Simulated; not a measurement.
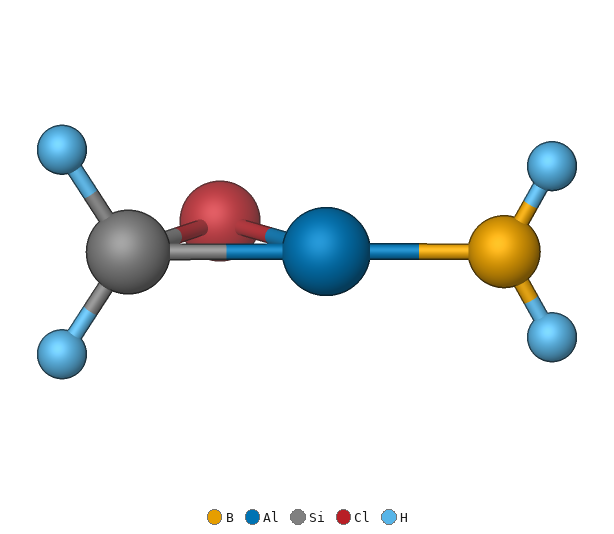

The species has charge +1 and is a spin singlet. The computed structure is the end point of a PBE0-D4/def2-TZVP optimisation. No frequency run is at hand to confirm it as a minimum. Level of theory: RKS PBE0-D4/def2-TZVPP.

Predict the main results.

The species is AlBClH4Si(+).
- HOMO energy (Kohn–Sham orbital): −12.53 eV
- LUMO energy (Kohn–Sham orbital): −7.56 eV
- HOMO–LUMO gap: 4.97 eV
- dispersion correction: −13.1 kJ/mol

Timing: the PBE0-D4/def2-TZVPP run behind this (8 atoms in its input) took 3.6 s of wall time on 2 threads of Arm Neoverse V2. The host was shared with other jobs. The program was a development build.
